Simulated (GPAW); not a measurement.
# Across a slab of TiSe₂

TiSe₂ in the trigonal space group P3̄m1; a = 3.528 Å and c = 6.583 Å. An unrelaxed 13.2 Å thick slab with its faces normal to [001] was run with PBE in GPAW. The curves are averages over planes parallel to the faces: above, the electron density less that of free spherical atoms; below, what this does to the electrostatic potential. Grey lines mark the atomic planes; the vacuum lies on both sides.

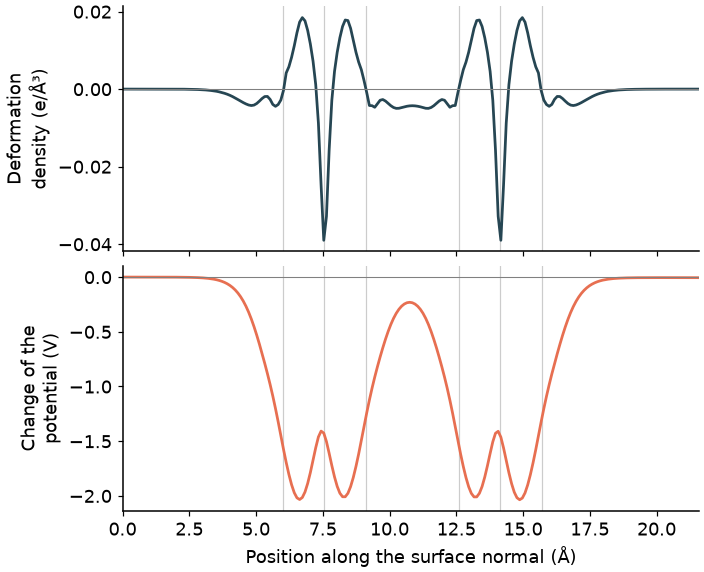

Averaged over the slab the potential changes by −1.17 V. Superposed free atoms alone have a mean inner potential of 15.38 V, so the slab comes to 14.21 V. The inner potential measures how far the electron clouds reach out, and bonding draws them in. An electron wave that passes through is shifted in phase by this potential, which is how electron holography measures it.

Values given without a source come from calculations.

What the underlying runs cost (GPAW, PBE, TiSe2, cutoff 450 eV), on shared hosts:

| run | atoms | k-mesh | hardware | wall time |
| --- | --- | --- | --- | --- |
| SCF and density | 3 | 6×6×3 | 1 thread of Intel Xeon at 2.80GHz (Skylake/Cascade Lake) | 17 s |
| slab of the crystal | – | 5×3×1 | 4 MPI ranks of Arm Neoverse V1 | 42 s |
